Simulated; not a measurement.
**CH4AlFN (charge +1): molecular dynamics**

The plan is to follow the molecule's vibrations and see whether its bonds hold. The start is relaxed first. Runs: 150 steps of 0.5 fs at constant energy, with velocities drawn for 300 K; 150 steps of 0.5 fs at constant energy (fourth-order Milne integrator), with velocities drawn for 700 K. SMILES of the start: C=[NH+][AlH][F].

All numbers below are computed with an electronic-structure code (RKS BLYP/def2-SVP).

### 1 The starting structure

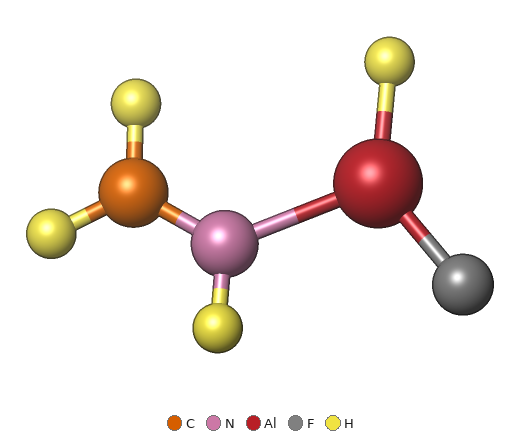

Start, viewed from a chosen angle; carbon orange, nitrogen pink, aluminium red, fluorine grey, hydrogen yellow.

As a file:

```xyz
8

C    -0.4741    1.1448   -0.6324
N    -0.4990    0.1787    0.1906
Al    0.8409   -1.2247    0.4478
F     0.3137   -2.2031    1.6256
H     0.3766    1.2545   -1.3021
H    -1.2742    1.8823   -0.7022
H    -1.3280    0.1200    0.8038
H     2.0440   -1.1524   -0.4311
```

### 2 Relaxing the start

input.yaml reads:

```yaml
crystal:
  periodic: [false, false, false]
  atoms:
    - { symbol: C, position_ang: [-0.47408, 1.14479, -0.63236] }
    - { symbol: "N", position_ang: [-0.49901, 0.17867, 0.19056] }
    - { symbol: Al, position_ang: [0.84093, -1.22469, 0.44782] }
    - { symbol: F, position_ang: [0.31372, -2.20313, 1.62556] }
    - { symbol: H, position_ang: [0.37659, 1.25448, -1.3021] }
    - { symbol: H, position_ang: [-1.27418, 1.88235, -0.70219] }
    - { symbol: H, position_ang: [-1.32796, 0.11996, 0.80381] }
    - { symbol: H, position_ang: [2.04398, -1.15243, -0.4311] }
total_charge: 1
basis:
  gaussian: { orbitals: def2-SVP }
hamiltonian:
  xc: blyp
relax:
  f_tol: 0.02
  max_steps: 40
scf:
  lower_state_search: "off"
```

The run is started by

```console
$ dft run input.yaml --threads 1 --pin off --max-ram 2048MiB --backend cpu --events-out ev --progress --plain --runs-dir out
```

Log, cut to the lines that bear on the results:

```text
Warning: RAYON_NUM_THREADS=1 ignored (pool sized by the plan → 1); use --threads N
[...]
Functional definition: BLYP
[...]
903 factors; their error is unknown
[...]
mean field -11893.58782273 eV, -437.0812907218 hartree, gradient 9.8e-6 eV, S^2 0.000000; 0 other end points of the search recorded, 0 dependent functions left out
[...]
reference -11893.58814897 eV, -437.0813027112 hartree; 19, 19 occupied and 61, 61 virtual orbitals, 903 factors
relax step   1: F+E_penalty+E_count = -11893.58782273 eV  Δ(F+E_penalty+E_count) = +0.000e0 eV  max|allowed force component| = 1.253e0 eV/Å  Δτ_max = 0.0000 Å  (17 SCF iters, accepted)
[...]
relax step   5: F+E_penalty+E_count = -11893.66218544 eV  Δ(F+E_penalty+E_count) = +1.285e-2 eV  max|allowed force component| = 3.935e-1 eV/Å  Δτ_max = 0.0403 Å  (21 SCF iters, rejected (line search))
[...]
relax step   6: F+E_penalty+E_count = -11893.67629183 eV  Δ(F+E_penalty+E_count) = -1.259e-3 eV  max|allowed force component| = 4.302e-3 eV/Å  Δτ_max = 0.0091 Å  (22 SCF iters, accepted)
Total energy: -11893.67661895 eV, -437.0845539230 hartree
Atom 0 at    -0.473830     1.151471    -0.637502 Å, force     0.004302    -0.000202    -0.001707 eV/Å
Atom 1 at    -0.499935     0.166352     0.200694 Å, force    -0.002714     0.001294     0.000493 eV/Å
Atom 2 at     0.849644    -1.239014     0.454718 Å, force     0.000709     0.004072    -0.003547 eV/Å
Atom 3 at     0.277268    -2.213436     1.660178 Å, force    -0.001290    -0.001364     0.001577 eV/Å
Atom 4 at     0.386769     1.271094    -1.321886 Å, force    -0.001501    -0.000807     0.001193 eV/Å
Atom 5 at    -1.296836     1.888072    -0.691480 Å, force    -0.001295    -0.001409     0.001487 eV/Å
Atom 6 at    -1.342781     0.128791     0.804819 Å, force     0.001874    -0.000507    -0.000508 eV/Å
Atom 7 at     2.099691    -1.153328    -0.469542 Å, force    -0.000085    -0.001077     0.001011 eV/Å
Dipole moment:    -0.244984     0.938673    -0.617449 e Å
Checks for a lower state left out: stability, starts, cluster_reference, orbital_swaps, neighbouring_geometries, increment
```

It took 12 s on 1 thread of Arm Neoverse V1, shared host; peak memory 0.13 GiB.

The steps of the relaxation:

```csv
step,energy from step 1 (eV),largest force component (eV/Å)
1,0.0000,1.2527
2,-0.0764,0.4639
3,-0.0872,0.1258
4,-0.0872,0.1222
5x,-0.0744,0.3935
6,-0.0885,0.0043
```

Step 1 is the start. 1 step was tried and not accepted (marked x).

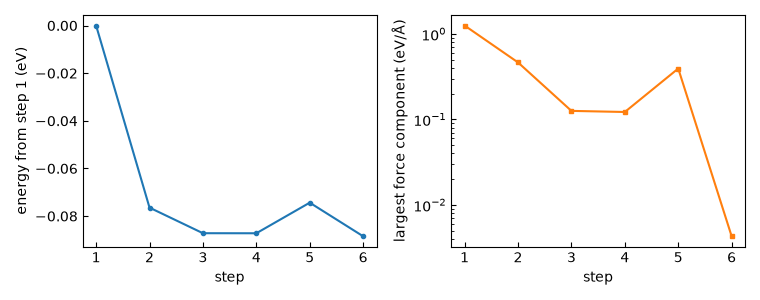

Energy and largest force along the relaxation.

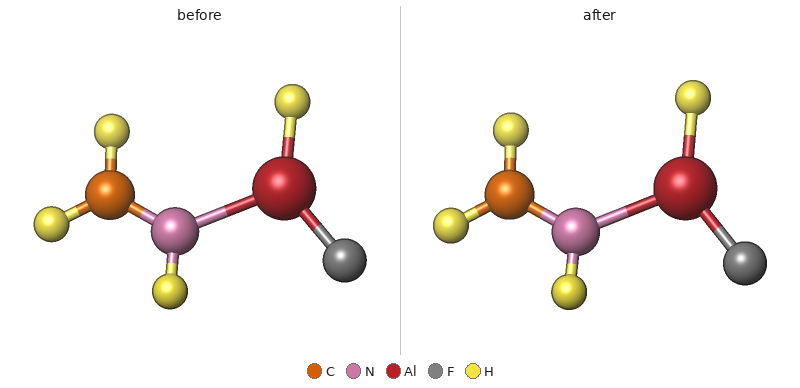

The structure before (left) and after (right), drawn at the same scale.

After: Bond lengths: C1–N2 1.294 Å, N2–Al3 1.965 Å, Al3–F4 1.652 Å, C1–H5 1.106 Å, C1–H6 1.106 Å, N2–H7 1.038 Å, Al3–H8 1.557 Å. Angles: C1–N2–Al3 127.9°, C1–N2–H7 114.9°, Al3–N2–H7 117.2°, N2–C1–H5 119.9°, N2–C1–H6 121.6°, H5–C1–H6 118.5°, N2–Al3–F4 106.2°, N2–Al3–H8 115.8°, F4–Al3–H8 138.0°.

### 3 Run 1

150 steps of 0.5 fs at constant energy, with velocities drawn for 300 K, from the relaxed start.

input.yaml reads:

```yaml
crystal:
  periodic: [false, false, false]
  atoms:
    - { symbol: C, position_ang: [-0.47383, 1.151471, -0.637502] }
    - { symbol: "N", position_ang: [-0.499935, 0.166352, 0.200694] }
    - { symbol: Al, position_ang: [0.849644, -1.239014, 0.454718] }
    - { symbol: F, position_ang: [0.277268, -2.213436, 1.660178] }
    - { symbol: H, position_ang: [0.386769, 1.271094, -1.321886] }
    - { symbol: H, position_ang: [-1.296836, 1.888072, -0.69148] }
    - { symbol: H, position_ang: [-1.342781, 0.128791, 0.804819] }
    - { symbol: H, position_ang: [2.099691, -1.153328, -0.469542] }
total_charge: 1
basis:
  gaussian: { orbitals: def2-SVP }
hamiltonian:
  xc: blyp
md:
  timestep: 0.5
  n_steps: 150
  ensemble: nve
  temperature: 300.0
  initial_velocities: maxwell_boltzmann
  seed: 253371
scf:
  lower_state_search: "off"
```

The run is started by

```console
$ dft run input.yaml --threads 1 --pin off --max-ram 2048MiB --backend cpu --events-out ev --progress --plain --runs-dir out
```

Log, cut to the lines that bear on the results:

```text
Warning: RAYON_NUM_THREADS=1 ignored (pool sized by the plan → 1); use --threads N
[...]
[... 1 set-up line as earlier in the session ...]
[...]
903 factors; their error is unknown
[...]
mean field -11893.67629290 eV, -437.0845419405 hartree, gradient 5.9e-6 eV, S^2 0.000000; 0 other end points of the search recorded, 0 dependent functions left out
[...]
reference -11893.67661997 eV, -437.0845539603 hartree; 19, 19 occupied and 61, 61 virtual orbitals, 903 factors
md step     0: t =     0.00 fs  T =   300.0 K  F+E_penalty+E_count = -11893.67629290 eV  E_kin = 0.232668 eV  conserved = -11893.44362490 eV  (17 SCF iters)
[...]
md step    19: t =     9.50 fs  T =   143.4 K  F+E_penalty+E_count = -11893.55449951 eV  E_kin = 0.111222 eV  conserved = -11893.44327755 eV  (22 SCF iters)
[...]
md step    38: t =    19.00 fs  T =    59.5 K  F+E_penalty+E_count = -11893.48926569 eV  E_kin = 0.046156 eV  conserved = -11893.44310969 eV  (23 SCF iters)
[...]
md step    57: t =    28.50 fs  T =   190.0 K  F+E_penalty+E_count = -11893.59077441 eV  E_kin = 0.147326 eV  conserved = -11893.44344870 eV  (22 SCF iters)
[...]
md step    74: t =    37.00 fs  T =   194.0 K  F+E_penalty+E_count = -11893.59370042 eV  E_kin = 0.150452 eV  conserved = -11893.44324815 eV  (22 SCF iters)
md step    75: t =    37.50 fs  T =   194.1 K  F+E_penalty+E_count = -11893.59389802 eV  E_kin = 0.150572 eV  conserved = -11893.44332608 eV  (22 SCF iters)
```

### 4 More of the same log: dynamics from the start

The log, continued, cut to the lines that bear on the results:

```text
md step    76: t =    38.00 fs  T =   193.9 K  F+E_penalty+E_count = -11893.59381806 eV  E_kin = 0.150403 eV  conserved = -11893.44341528 eV  (22 SCF iters)
[...]
md step    94: t =    47.00 fs  T =   101.8 K  F+E_penalty+E_count = -11893.52207219 eV  E_kin = 0.078952 eV  conserved = -11893.44311972 eV  (22 SCF iters)
[...]
md step   112: t =    56.00 fs  T =   151.2 K  F+E_penalty+E_count = -11893.56061645 eV  E_kin = 0.117242 eV  conserved = -11893.44337412 eV  (22 SCF iters)
[...]
md step   130: t =    65.00 fs  T =   168.4 K  F+E_penalty+E_count = -11893.57403194 eV  E_kin = 0.130620 eV  conserved = -11893.44341179 eV  (22 SCF iters)
[...]
md step   148: t =    74.00 fs  T =   116.5 K  F+E_penalty+E_count = -11893.53351561 eV  E_kin = 0.090341 eV  conserved = -11893.44317480 eV  (22 SCF iters)
[...]
Total energy: -11893.53339577 eV, -437.0792905680 hartree
Atom 0 at    -0.401211     1.205144    -0.543205 Å, force     0.267537    -0.248919     0.138400 eV/Å
Atom 1 at    -0.624062     0.132380     0.132496 Å, force     0.479324    -0.640045    -0.172196 eV/Å
Atom 2 at     0.832922    -1.274131     0.412932 Å, force    -0.509932     0.197703     0.246414 eV/Å
Atom 3 at     0.340580    -2.163155     1.714288 Å, force    -0.064131    -0.052322     0.039380 eV/Å
Atom 4 at     0.617432     1.409921    -0.859770 Å, force     0.624794     0.189376    -0.319660 eV/Å
Atom 5 at    -1.155685     1.929417    -0.825912 Å, force    -0.723127     0.441309     0.001936 eV/Å
Atom 6 at    -1.610188    -0.018630     0.416568 Å, force     0.074005    -0.099363     0.120680 eV/Å
Atom 7 at     2.109146    -1.361262    -0.486252 Å, force    -0.148471     0.212261    -0.054956 eV/Å
Dipole moment:    -0.254185     0.892822    -0.720110 e Å
Checks for a lower state left out: stability, starts, cluster_reference, orbital_swaps, neighbouring_geometries, increment
```

Wall time 3.6 min (1 thread of Arm Neoverse V1, shared host); peak memory 0.095 GiB.

### 5 What the atoms did

The trajectory, every 6 steps (energies from step 0):

| time (fs) | T (K) | potential energy change (meV/atom) | total energy change (meV/atom) |
| --- | --- | --- | --- |
| 0.0 | 300 | 0.0 | 0.00 |
| 3.0 | 242 | 5.7 | 0.06 |
| 6.0 | 210 | 8.7 | 0.02 |
| 9.0 | 143 | 15.3 | 0.06 |
| 12.0 | 122 | 17.3 | 0.03 |
| 15.0 | 79 | 21.5 | 0.05 |
| 18.0 | 67 | 22.6 | 0.04 |
| 21.0 | 87 | 20.7 | 0.03 |
| 24.0 | 118 | 17.7 | 0.05 |
| 27.0 | 171 | 12.6 | 0.03 |
| 30.0 | 190 | 10.7 | 0.05 |
| 33.0 | 226 | 7.2 | 0.02 |
| 36.0 | 198 | 9.9 | 0.05 |
| 39.0 | 186 | 11.1 | 0.01 |
| 42.0 | 128 | 16.7 | 0.06 |
| 45.0 | 125 | 17.0 | 0.03 |
| 48.0 | 108 | 18.7 | 0.05 |
| 51.0 | 111 | 18.4 | 0.04 |
| 54.0 | 128 | 16.8 | 0.03 |
| 57.0 | 152 | 14.4 | 0.05 |
| 60.0 | 204 | 9.3 | 0.01 |
| 63.0 | 175 | 12.1 | 0.06 |
| 66.0 | 161 | 13.5 | 0.02 |
| 69.0 | 123 | 17.2 | 0.06 |
| 72.0 | 139 | 15.7 | 0.02 |
| 75.0 | 116 | 17.9 | 0.05 |

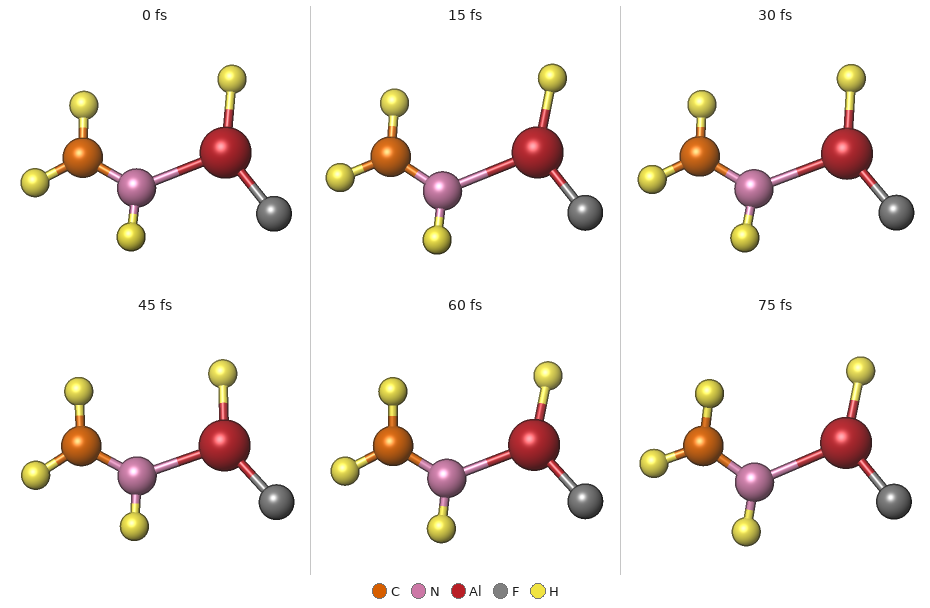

The system at six times, viewed from a chosen angle. Sticks join atoms within a bonding distance in each frame.

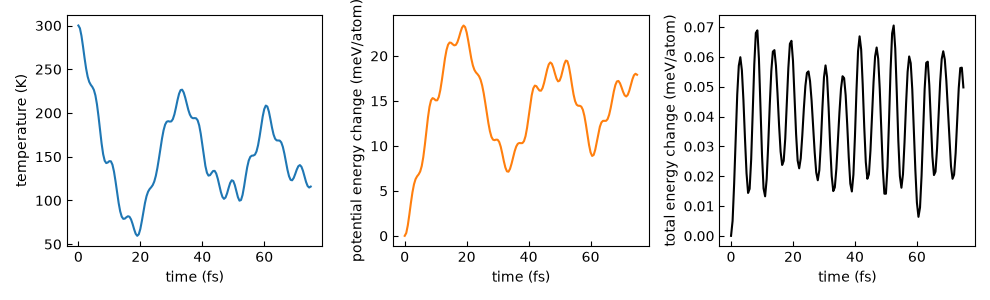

Traces against time; each panel has its own scale.

### 6 Snapshots as a file

Extended XYZ, with forces in eV/Å:

```xyz
8
time_fs=9.5 T=143 dE=0.1218
C    -0.477    1.196   -0.637    0.322   -0.876    0.587
N    -0.566    0.192    0.183    0.458   -0.058   -0.315
Al    0.860   -1.274    0.444   -0.375    0.587    0.147
F     0.303   -2.214    1.678   -0.180   -0.120    0.077
H     0.415    1.236   -1.251    0.538    0.242   -0.569
H    -1.207    2.001   -0.736   -0.521    0.213    0.115
H    -1.422    0.176    0.764   -0.060   -0.107    0.124
H     2.249   -1.226   -0.270   -0.182    0.119   -0.166
8
time_fs=19.0 T=60 dE=0.1870
C    -0.454    1.220   -0.632   -0.863   -0.544    0.781
N    -0.606    0.203    0.156    1.675   -0.800   -0.362
Al    0.859   -1.291    0.439   -0.635    0.716    0.329
F     0.321   -2.218    1.698   -0.166   -0.030   -0.079
H     0.409    1.329   -1.274    0.774   -0.058   -0.406
H    -1.216    1.995   -0.677   -0.425    0.497   -0.056
H    -1.456    0.166    0.738   -0.222    0.112    0.038
H     2.272   -1.204   -0.212   -0.138    0.106   -0.245
8
time_fs=28.0 T=187 dE=0.0880
C    -0.455    1.239   -0.616    0.063   -0.564    0.208
N    -0.576    0.174    0.124    0.748    0.180   -0.366
Al    0.840   -1.287    0.443   -0.453    0.556    0.204
F     0.332   -2.224    1.714   -0.051    0.103   -0.236
H     0.440    1.365   -1.245    0.117    0.098   -0.075
H    -1.240    2.018   -0.632    0.004   -0.004   -0.035
H    -1.456    0.187    0.652   -0.308   -0.344    0.389
H     2.180   -1.106   -0.336   -0.121   -0.025   -0.089
8
time_fs=37.5 T=194 dE=0.0824
C    -0.449    1.234   -0.594    0.433    0.463   -0.411
N    -0.523    0.141    0.089   -0.035   -0.225    0.355
Al    0.807   -1.265    0.453    0.274    0.201   -0.323
F     0.341   -2.226    1.720   -0.035    0.188   -0.215
H     0.476    1.441   -1.195   -0.406   -0.099    0.260
H    -1.256    2.012   -0.607    0.215   -0.469    0.036
H    -1.389    0.014    0.626   -0.516    0.156    0.160
H     1.996   -1.032   -0.536    0.070   -0.217    0.138
8
time_fs=47.0 T=102 dE=0.1542
C    -0.424    1.222   -0.576   -0.056    0.293   -0.263
N    -0.495    0.105    0.083   -0.483    0.711    0.094
Al    0.782   -1.239    0.454    0.824   -0.658   -0.277
F     0.347   -2.219    1.717   -0.038    0.232   -0.138
H     0.512    1.518   -1.143   -0.680   -0.274    0.476
H    -1.326    1.896   -0.580    0.627   -0.210   -0.180
H    -1.398   -0.037    0.552   -0.433    0.063    0.153
H     1.882   -1.124   -0.642    0.239   -0.156    0.135
8
time_fs=56.0 T=151 dE=0.1157
C    -0.412    1.201   -0.555    0.290    1.151   -0.870
N    -0.514    0.101    0.094   -0.666    0.177    0.323
Al    0.782   -1.232    0.446    0.844   -0.900   -0.229
F     0.352   -2.203    1.709   -0.127    0.117    0.100
H     0.547    1.529   -1.038   -0.352   -0.278    0.256
H    -1.298    1.865   -0.669    0.230   -0.042    0.002
H    -1.467   -0.011    0.469   -0.235   -0.339    0.284
H     1.923   -1.325   -0.621    0.017    0.114    0.133
8
time_fs=65.5 T=166 dE=0.1038
C    -0.402    1.214   -0.559   -0.046   -0.894    0.618
N    -0.580    0.114    0.123    0.684    0.301   -0.532
Al    0.805   -1.249    0.431    0.090   -0.188   -0.093
F     0.351   -2.182    1.706   -0.231   -0.086    0.318
H     0.621    1.449   -0.905   -0.048    0.089   -0.143
H    -1.220    1.910   -0.786   -0.244    0.179    0.015
H    -1.522   -0.125    0.473   -0.246    0.339   -0.065
H     2.016   -1.450   -0.522    0.041    0.260   -0.118
8
time_fs=75.0 T=116 dE=0.1432
C    -0.401    1.205   -0.543    0.268   -0.249    0.138
N    -0.624    0.132    0.133    0.479   -0.640   -0.172
Al    0.833   -1.274    0.413   -0.510    0.198    0.246
F     0.341   -2.163    1.714   -0.064   -0.052    0.039
H     0.617    1.410   -0.860    0.625    0.189   -0.320
H    -1.156    1.929   -0.826   -0.723    0.441    0.002
H    -1.610   -0.019    0.417    0.074   -0.099    0.121
H     2.109   -1.361   -0.486   -0.148    0.212   -0.055
```

On run 1: The temperature starts at 300 K and averages 144 K in the second half, where it ranges from 100 to 208 K; a mean near half the start is what vibrations about a minimum give, since they share energy equally between motion and strain. The total energy strays from its start by at most 0.07 meV/atom, 0.5 % of the mean kinetic energy, which is good for a step of 0.5 fs. The bonds all hold.

### 7 Run 2

150 steps of 0.5 fs at constant energy (fourth-order milne integrator), with velocities drawn for 700 K, starting from the last frame of an earlier run, with new velocities. H is given a mass of 3.016 u.

input.yaml reads:

```yaml
crystal:
  periodic: [false, false, false]
  atoms:
    - { symbol: C, position_ang: [-0.401211, 1.205144, -0.543205] }
    - { symbol: "N", position_ang: [-0.624062, 0.13238, 0.132496] }
    - { symbol: Al, position_ang: [0.832922, -1.274131, 0.412932] }
    - { symbol: F, position_ang: [0.34058, -2.163155, 1.714288] }
    - { symbol: H, position_ang: [0.617432, 1.409921, -0.85977] }
    - { symbol: H, position_ang: [-1.155685, 1.929417, -0.825912] }
    - { symbol: H, position_ang: [-1.610188, -0.01863, 0.416568] }
    - { symbol: H, position_ang: [2.109146, -1.361262, -0.486252] }
total_charge: 1
basis:
  gaussian: { orbitals: def2-SVP }
hamiltonian:
  xc: blyp
md:
  timestep: 0.5
  n_steps: 150
  ensemble: nve_milne
  temperature: 700.0
  initial_velocities: maxwell_boltzmann
  seed: 486434
  masses: [{ species: H, mass: 3.016 }]
scf:
  lower_state_search: "off"
```

The run is started by

```console
$ dft run input.yaml --threads 1 --pin off --max-ram 2048MiB --backend cpu --events-out ev --progress --plain --runs-dir out
```

Log, cut to the lines that bear on the results:

```text
Warning: RAYON_NUM_THREADS=1 ignored (pool sized by the plan → 1); use --threads N
[...]
[... 1 set-up line as earlier in the session ...]
[...]
903 factors; their error is unknown
[...]
mean field -11893.53307832 eV, -437.0792789021 hartree, gradient 1.5e-6 eV, S^2 0.000000; 0 other end points of the search recorded, 0 dependent functions left out
[...]
reference -11893.53340441 eV, -437.0792908856 hartree; 19, 19 occupied and 61, 61 virtual orbitals, 903 factors
md step     0: t =     0.00 fs  T =   700.0 K  F+E_penalty+E_count = -11893.53307832 eV  E_kin = 0.542892 eV  conserved = -11892.99018633 eV  (18 SCF iters)
[...]
md step    19: t =     9.50 fs  T =   451.1 K  F+E_penalty+E_count = -11893.34013072 eV  E_kin = 0.349859 eV  conserved = -11892.99027131 eV  (22 SCF iters)
[...]
md step    38: t =    19.00 fs  T =   547.2 K  F+E_penalty+E_count = -11893.41465602 eV  E_kin = 0.424398 eV  conserved = -11892.99025825 eV  (22 SCF iters)
[...]
md step    57: t =    28.50 fs  T =   472.5 K  F+E_penalty+E_count = -11893.35669779 eV  E_kin = 0.366445 eV  conserved = -11892.99025292 eV  (22 SCF iters)
[...]
md step    74: t =    37.00 fs  T =   329.5 K  F+E_penalty+E_count = -11893.24581498 eV  E_kin = 0.255555 eV  conserved = -11892.99025950 eV  (22 SCF iters)
md step    75: t =    37.50 fs  T =   333.3 K  F+E_penalty+E_count = -11893.24878147 eV  E_kin = 0.258510 eV  conserved = -11892.99027152 eV  (22 SCF iters)
```

### 8 The log goes on: dynamics from the last frame of an earlier run

The log, continued, cut to the lines that bear on the results:

```text
md step    76: t =    38.00 fs  T =   337.5 K  F+E_penalty+E_count = -11893.25203693 eV  E_kin = 0.261778 eV  conserved = -11892.99025931 eV  (22 SCF iters)
[...]
md step    94: t =    47.00 fs  T =   428.5 K  F+E_penalty+E_count = -11893.32259973 eV  E_kin = 0.332331 eV  conserved = -11892.99026916 eV  (22 SCF iters)
[...]
md step   112: t =    56.00 fs  T =   569.1 K  F+E_penalty+E_count = -11893.43162546 eV  E_kin = 0.441365 eV  conserved = -11892.99026090 eV  (22 SCF iters)
[...]
md step   130: t =    65.00 fs  T =   524.8 K  F+E_penalty+E_count = -11893.39731637 eV  E_kin = 0.407052 eV  conserved = -11892.99026426 eV  (22 SCF iters)
[...]
md step   148: t =    74.00 fs  T =   524.0 K  F+E_penalty+E_count = -11893.39663312 eV  E_kin = 0.406369 eV  conserved = -11892.99026449 eV  (22 SCF iters)
[...]
Total energy: -11893.37906999 eV, -437.0736192003 hartree
Atom 0 at    -0.500115     1.184131    -0.563174 Å, force     0.082716     0.659190    -1.419759 eV/Å
Atom 1 at    -0.509795     0.134387     0.198498 Å, force     0.686599     0.645304    -0.751007 eV/Å
Atom 2 at     0.920278    -1.267882     0.419633 Å, force     0.342754    -0.359275     0.121689 eV/Å
Atom 3 at     0.178429    -2.147982     1.627170 Å, force     0.222315     0.088624    -0.238368 eV/Å
Atom 4 at     0.363264     1.292942    -1.306400 Å, force    -0.755188     0.151959     0.815513 eV/Å
Atom 5 at    -1.345957     1.980833    -0.642538 Å, force     1.061658    -1.209610     0.413294 eV/Å
Atom 6 at    -1.352899     0.079192     0.769717 Å, force    -0.438484    -0.365444     0.666873 eV/Å
Atom 7 at     2.399420    -1.470645    -0.314323 Å, force    -1.202371     0.389252     0.391765 eV/Å
Dipole moment:    -0.151071     0.947466    -0.684793 e Å
Checks for a lower state left out: stability, starts, cluster_reference, orbital_swaps, neighbouring_geometries, increment
```

Wall time 3.6 min (1 thread of Arm Neoverse V1, shared host); peak memory 0.094 GiB.

[end of part 1 of 2]
